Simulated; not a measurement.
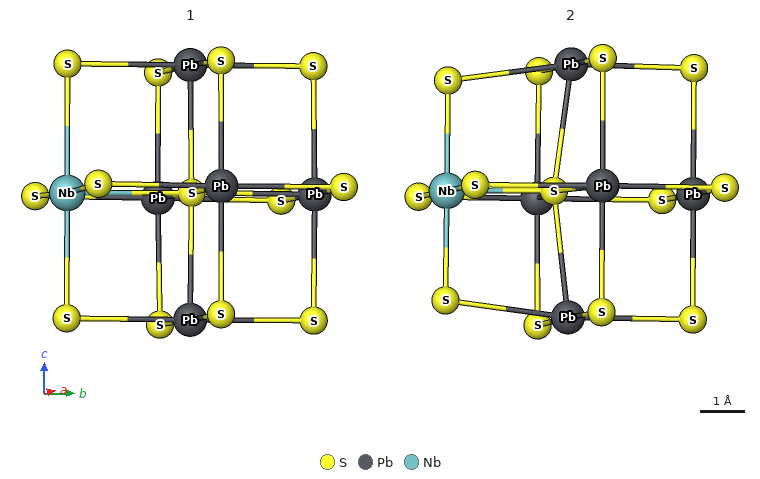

Two geometries of a defect cell of composition S₃₂Pb₃₁Nb, drawn at one scale. One is the start of a relaxation, the other its converged end. The picture is a ball-and-stick view of the atoms within 5.0 Å of the atom that moves most (axes of the cell of the calculation (origin shifted)), seen from a free direction.

Level of theory: DFT, PBEsol, PAW, plane waves. (plane-wave cutoff 420 eV; k-point mesh 1 × 1 × 1; mesh shifted by (0.25, 0.25, 0.25); collinear spin; atoms relaxed in a fixed cell; force threshold 0.03 eV/Å; at most 80 steps)

**Which one is relaxed?**

Structure 2 is the relaxed one. Over 6 geometry steps the energy falls by 1.578 eV per cell of the calculation. The largest force component goes from 1.1 to 0.027 eV/Å. The atom that moves furthest is an S atom (0.43 Å along −b). Largest moves by element: S 0.43 Å, Pb 0.08 Å, Nb 0.05 Å. The cell stays as it was. Among the contacts that change: Nb–S 2.999 → 2.558 Å, Nb–S 2.976 → 2.553 Å, Pb–S 2.954 → 3.341 Å, Nb–S 2.940 → 2.577 Å. Bond angles that change, for instance: Pb–S–Pb 178.7° → 165.3°, Pb–S–Pb 178.2° → 165.2°, Pb–S–Nb 89.3° → 98.7°.

The PBEsol relaxation behind this (64 atoms in its input) took 33 s of wall time on one NVIDIA GB200 GPU, with 8 threads of Arm Neoverse V2. Command: `dft run in.yaml --threads 8 --pin off --max-ram 118750MiB --runs-dir r --events-out ev --progress --plain --backend cuda --devices 0, --max-vram 170GiB`. The host was shared, so the time is rough. The program was a development build.
